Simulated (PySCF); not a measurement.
## Atomic calculation for Be⁺

Be⁺, configuration 1s2 2p1, multiplicity 2. Computed at this level: unrestricted HF, aug-cc-pVDZ-DK, spin-free X2C-1e, Gaussian nucleus (PySCF).

Input:
```python
from pyscf import gto, scf, dft, mp, cc
import basis_set_exchange as bse
mol = gto.M(atom="Be 0 0 0", charge=1, spin=1, symmetry="D2h",
            basis=gto.basis.parse(bse.get_basis("aug-cc-pVDZ-DK", elements=["Be"], fmt="nwchem")),
            nucmod="G")
mf = scf.UHF(mol).sfx2c1e()
mf.irrep_nelec = {'Ag': (1, 1), 'B2u': (1, 0)}
mf.kernel()
```

The script is an equivalent of what the driver set up; the driver started from orbitals of its own, so the log can be shorter than this script's would be, and it computed the properties (radii, ⟨L²⟩, response) afterwards. It held the occupations shell by shell, which the script's counts by irreducible representation don't always enforce.

Hardware: 1 CPU thread, shared host.

Output (extracts):
```
damping factor = 0
level_shift factor = 0
DIIS = <class 'pyscf.scf.diis.CDIIS'>
diis_start_cycle = 1
diis_space = 10
diis_damp = 0
SCF conv_tol = 1e-09
SCF conv_tol_grad = None
number electrons alpha = 2  beta = 1
cycle= 1 E= -14.1313795347408  delta_E= -2.15e-05  |g|= 0.000813  |ddm|= 0.00304
cycle= 2 E= -14.1313796646539  delta_E= -1.3e-07  |g|= 6.46e-05  |ddm|= 0.000365
cycle= 3 E= -14.1313796658685  delta_E= -1.21e-09  |g|= 4.86e-06  |ddm|= 0.000148
cycle= 4 E= -14.1313796659384  delta_E= -6.99e-11  |g|= 7.93e-08  |ddm|= 8.61e-05
converged SCF energy = -14.1313796659384  <S^2> = 0.75002449  2S+1 = 2.0000245
```

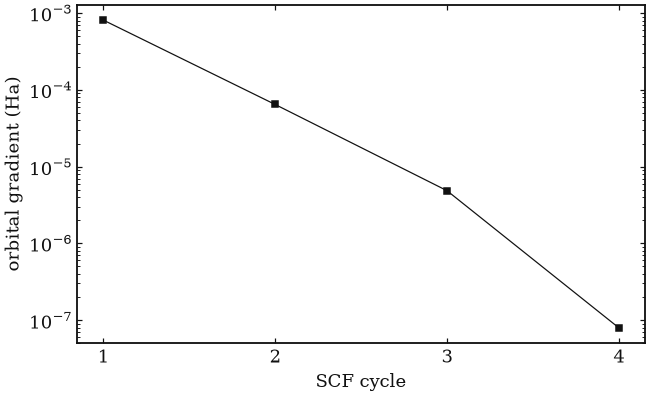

**Figure 1.** Convergence: orbital gradient against the SCF cycle. The residual falls at every step. It goes from 0.00081 to 7.9×10⁻⁸ in 4 steps.

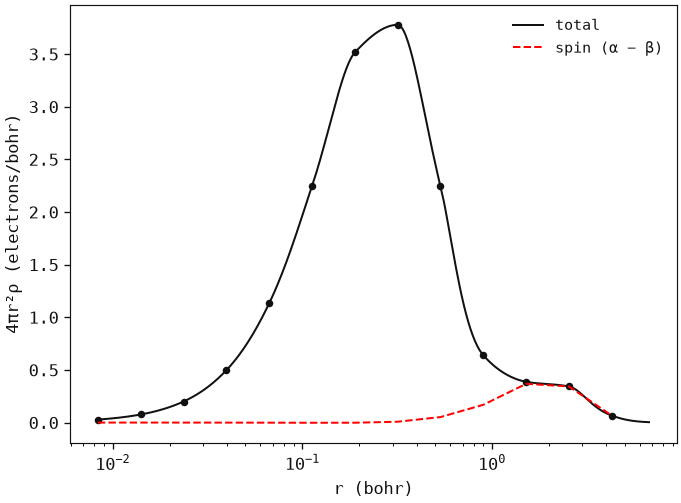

**Figure 2.** Spherically averaged radial density 4πr²ρ of the mean field and its spin part; markers are the stored points, which are sparse, and the line is a monotone interpolation between them. The largest stored value is 3.78 electrons/bohr at r = 0.32 bohr. Root-mean-square radii of the shells: 1s 0.483, 2p 2.62 bohr.

Summary:

| quantity | value |
| --- | --- |
| outcome | converged |
| total energy | −14.131380 hartree |
| ⟨S²⟩ | 0.750 |
| ⟨L²⟩ | 2.00 |
| SCF iterations | 4 |

Remarks:

This is not the ground configuration of the species. Caveats: unstable response matrix: no polarizability.
